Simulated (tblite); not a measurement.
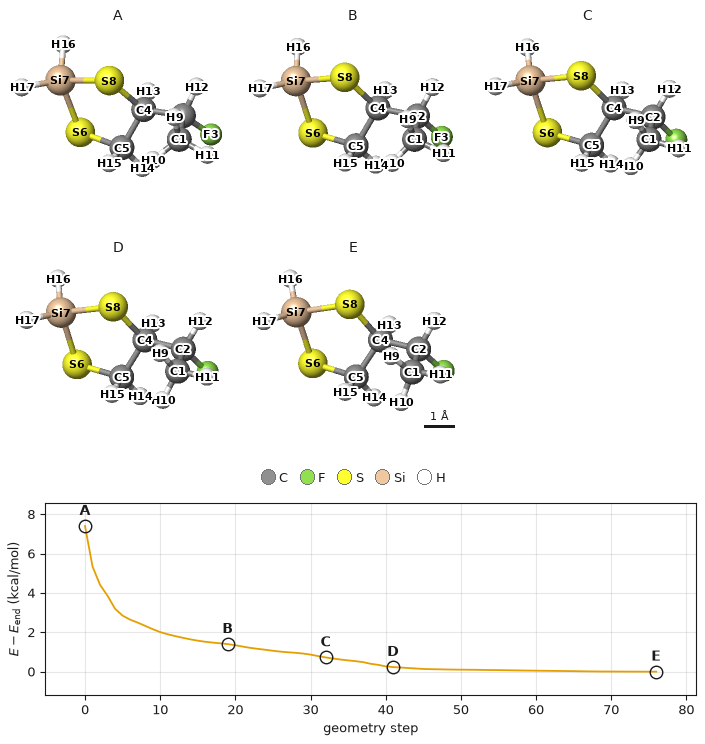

Frames of a relaxation of C4H9FS2Si, marked on the history of the run. Style: ball-and-stick. Shown from a free direction.

Computed with tblite 0.8.0, GFN2-xTB geometry optimisation, gas phase. 

**What happens along the run?**

After 76 geometry steps the energy has fallen by 7.40 kcal/mol. The largest move after the best rigid fit is that of H9, 0.68 Å. Largest moves by element: H 0.68 Å, S 0.38 Å, F 0.18 Å, C 0.12 Å, Si 0.07 Å. Near-neighbour distances that change, for instance: C2–C4 1.497 → 1.533 Å, S6–Si7 2.173 → 2.142 Å, C1–H10 1.118 → 1.087 Å, C2–F3 1.406 → 1.385 Å. Bond angles that change, for instance: S8–Si7–H17 112.2° → 107.4°, H10–C1–H11 113.2° → 108.5°, F3–C2–C4 112.0° → 107.4°. Groups turn about C1–C2 by about 35°. Cost: 1.7 s on 1 thread of Intel(R) Xeon(R) Processor @ 2.70GHz, on a shared host. From step 0 to 19: H10 moves most (0.19 Å), energy −6.00 kcal/mol. From step 19 to 32: H atoms move most (0.24 Å), energy −0.68 kcal/mol. From step 32 to 41: H9 moves most (0.21 Å), energy −0.49 kcal/mol. From step 41 to 76: H9 moves most (0.19 Å), energy −0.23 kcal/mol.
